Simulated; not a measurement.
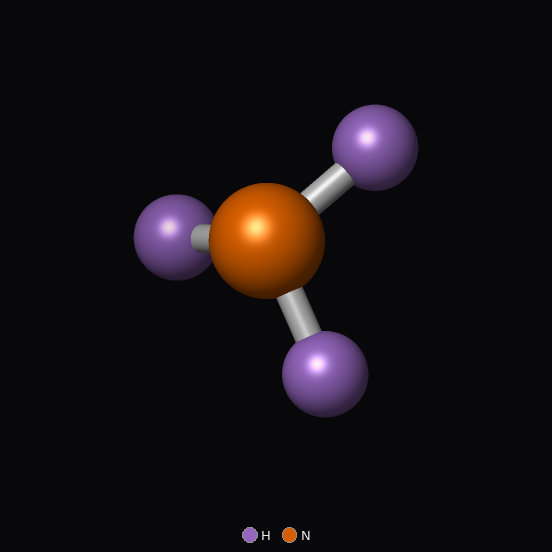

Rendered structure (ball-and-stick style).

Computed geometry: PBE0-D4/def2-TZVP optimisation.

Describe the molecule.

It has 4 atoms: 1 nitrogen and 3 hydrogen (NH3). This geometry has C3v symmetry. Coordination: 1 N trigonal pyramidal.

The parts below concern this one geometry. Atoms keep their numbers from picture to picture.

### Shape

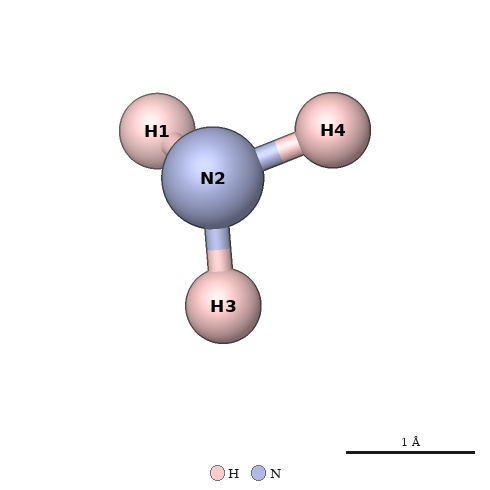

Give the bond lengths.

```csv
bond,length (Å)
H1–N2,1.013
N2–H3,1.013
N2–H4,1.013
```

### Electronic properties

Properties computed with RKS PBE0-D4/def2-TZVPP.

Predict the main results.

- HOMO energy (Kohn–Sham orbital): −7.58 eV
- LUMO energy (Kohn–Sham orbital): 1.03 eV
- HOMO–LUMO gap: 8.62 eV

### Thermal motion

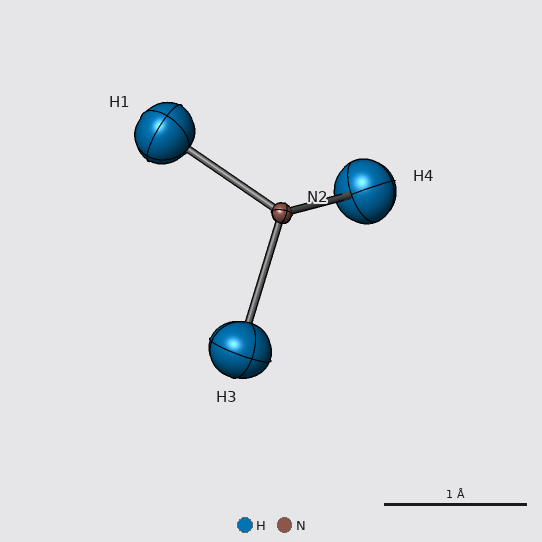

Displacement ellipsoids at the 50 % level, enlarged 2 times, from the internal vibrations of the free molecule (harmonic, no overall translation or rotation; no half-axis is drawn under 0.075 Å). Vibrations computed with RKS PBE0-D4/def2-TZVP. Temperature: 400 K.

Which atom moves most?

Answer. H1, H3, H4, with U_eq = 0.0052 Å².

Give the displacement parameters, one line for each set of equivalent atoms.

```
      atom  U_eq (Å²)   rms amplitudes (Å)
H1, H3, H4     0.0052  0.066, 0.074, 0.075
        N2    0.00011  0.008, 0.008, 0.014
```

### Charges

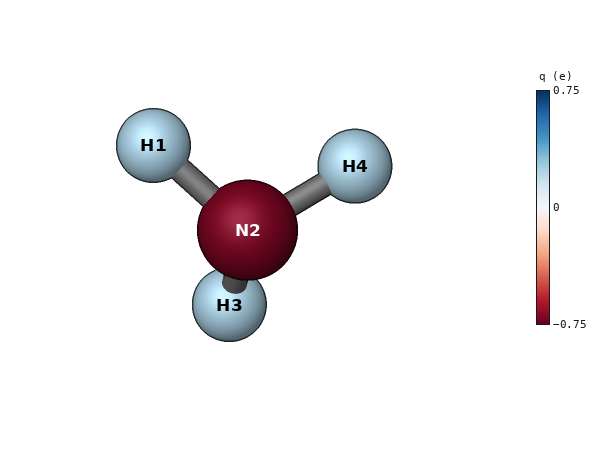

Atoms are coloured by their Mulliken charges. Method: RKS PBE0-D4/def2-TZVP.

Give the Mulliken charges atom by atom.

```tsv
atom	value (e)
H1	0.23
N2	−0.70
H3	0.23
H4	0.23
```

Mulliken values depend strongly on the basis set and can even reverse the polarity of a bond.

Wall-clock times with 4 atoms in the input: PBE0-D4/def2-TZVPP, 0.2 s; PBE0-D4/def2-TZVP relaxation, 0.6 s; PBE0-D4/def2-TZVP vibrational analysis, 1.1 s. They ran on 8 threads of Arm Neoverse V1. Launch command: `dft run in.yaml --threads 8 --pin off --events-out ev --progress --plain --max-ram 19148MiB`. Each time covers all that its run computed. The hosts were shared, so the times are rough. The program was a development build.
